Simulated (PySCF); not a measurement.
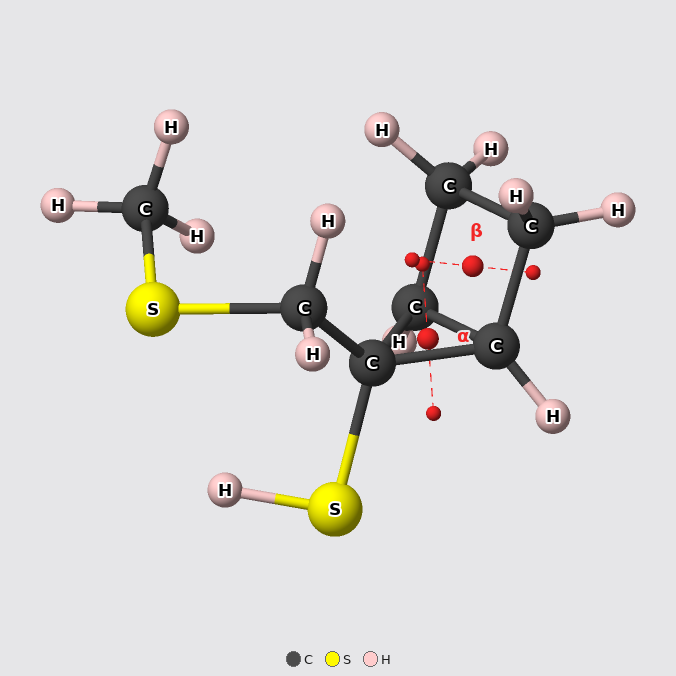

The small points mark where nucleus-independent chemical shifts (NICS) were computed: at the centre of each lettered ring and 1 Å above and below it. The computed structure is the end point of a GFN2-xTB optimisation. No frequency run is at hand to confirm it as a minimum. Method: GIAO PBE0/pcSseg-1 NMR shielding, non-relativistic, gas phase (PySCF 2.14.0).

Give NICS(0), NICS(1) and the out-of-plane component NICS(1)zz for each ring (means of the two sides).

```
ring  members  NICS(0)  NICS(1)  NICS(1)zz
   α       C3    −42.4     −7.8      −19.5
   β       C4     −6.2     −2.7       −0.9
```

Values in ppm.

Run time: the PBE0/pcSseg-1 NMR shielding run behind this (21 atoms in its input) needed 50 s (wall time) on one thread of Arm Neoverse V1, with a peak memory of 1.1 GiB. The host was shared, so the time is rough.
